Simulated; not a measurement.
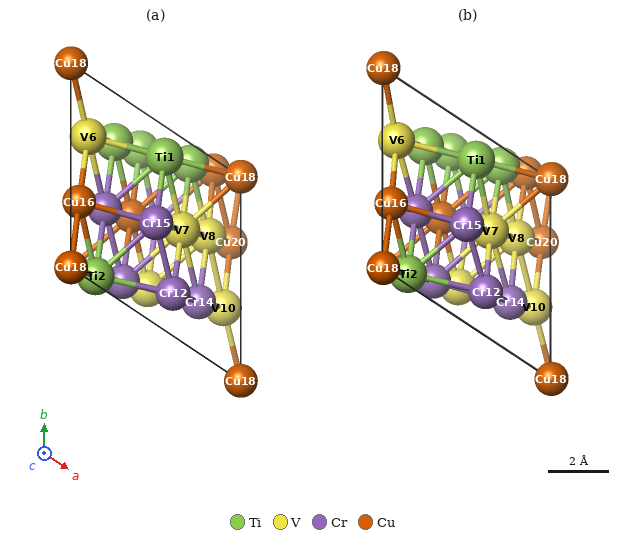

The structure of a crystal of TiVCrCu (a generated structure, set up in P1) (coarse preliminary run) before (left) and after (right) a relaxation, at one scale.

A ball-and-stick model of the cell of the calculation, seen along the c axis.

Case: elements placed on the fcc lattice at random.

Computed with DFT PBEsol, scalar-relativistic, plane waves, PAW.

Input file:
```yaml
crystal:
  lattice:
    - [-5.6940381, 3.7960254, 1.8980127]
    - [5.6940381, 3.7960254, -1.8980127]
    - [-1.8980127, -3.7960254, -5.6940381]
  atoms:
    - { symbol: Ti, position: [0.5512874345, 0.8496598076, 0.9040318612] }
    - { symbol: Ti, position: [0.1458840915, 0.0395767832, 0.6990703296] }
    - { symbol: Ti, position: [0.2552075448, 0.7573957506, 0.5042635959] }
    - { symbol: Ti, position: [0.7025144976, 0.8994171147, 0.5988580364] }
    - { symbol: Ti, position: [0.4075611728, 0.8060634861, 0.2045081886] }
    - { symbol: V, position: [0.1013782339, 0.6985659053, 0.7977687988] }
    - { symbol: V, position: [0.6531848139, 0.5488522617, 0.7021216748] }
    - { symbol: V, position: [0.8071044174, 0.6043957496, 0.407208114] }
    - { symbol: V, position: [0.4522991475, 0.1486761809, 0.096209128] }
    - { symbol: V, position: [0.8982353041, 0.3030209232, 0.1995300779] }
    - { symbol: Cr, position: [0.2000986379, 0.3995349919, 0.6021347947], spin: -3.0 }
    - { symbol: Cr, position: [0.6014871521, 0.2086496281, 0.8064084138], spin: -3.0 }
    - { symbol: Cr, position: [0.3047355685, 0.1010981125, 0.4062681187], spin: 3.0 }
    - { symbol: Cr, position: [0.7533355174, 0.2514634398, 0.5007891407], spin: 3.0 }
    - { symbol: Cr, position: [0.5008541794, 0.4985560579, 0.9988277851], spin: -3.0 }
    - { symbol: Cu, position: [0.0486009687, 0.3503336866, 0.8962153331] }
    - { symbol: Cu, position: [0.3551600883, 0.4505124977, 0.299460293] }
    - { symbol: Cu, position: [0.0014190771, 0.0022494667, 3.58679e-05] }
    - { symbol: Cu, position: [0.8397826877, 0.9441074106, 0.295409824] }
    - { symbol: Cu, position: [0.9419218824, 0.6469092449, 0.0966218272] }
  symmetry: { detect: false }
basis:
  ecutwfc: 420
kpoints:
  mp_grid: { grid: [2, 2, 2], shift: [0.5, 0.5, 0.5] }
hamiltonian:
  xc: pbesol
scf:
  occupations: { method: gaussian, width: 0.1 }
  lower_state_search: "off"
output:
  forces: true
  stress: true
  eigenvalues: true
  populations: true
magnetization:
  spin_polarized: true
relax:
  adjacent_minimum: "off"
  f_tol: 0.04
  max_steps: 50
  cell: { stress_tol: 0.3 }
```

Run as
```bash
dft run input.yaml --threads 4 --pin off --max-ram 9216MiB --backend cpu --events-out ev --progress --plain --runs-dir out
```

Question: Describe what moved and what it gained.

Answer: The run was cut off at its time limit before the relaxation converged, so the last structure is only a point on the way. The energy falls by 54.5 meV per atom in 1 geometry step. Largest force component: 1.4 eV/Å at the start, 0.56 eV/Å at the end. Pressure: −6.64 GPa at the start and −0.38 GPa at the end. The atom that moves furthest relative to the cell is V6 (0.11 Å roughly along [−3 −2 0]). Largest moves by element: V 0.11 Å, Cr 0.09 Å, Ti 0.09 Å, Cu 0.08 Å. Cell: a 7.102 → 7.003 Å (−1.4 %), b 7.102 → 6.959 Å (−2.0 %), c 7.102 → 6.975 Å (−1.8 %), α 106.6° → 106.9°, γ 115.4° → 115.1°. Volume −5.0 %. Among the contacts that change: V8–V9 2.729 → 2.576 Å, Ti2–Cr11 2.733 → 2.586 Å, Cu16–Cu17 2.719 → 2.581 Å, Cr13–Cu18 2.730 → 2.600 Å. The space group stays P1 (No. 1). The program noted that the starting moments weren't kept. The run took 12 min on 4 threads of Arm Neoverse V2 (shared host), peak memory 2.2 GiB.

Limits of the set-up: the k-point mesh is coarse for a cell with partly filled bands.
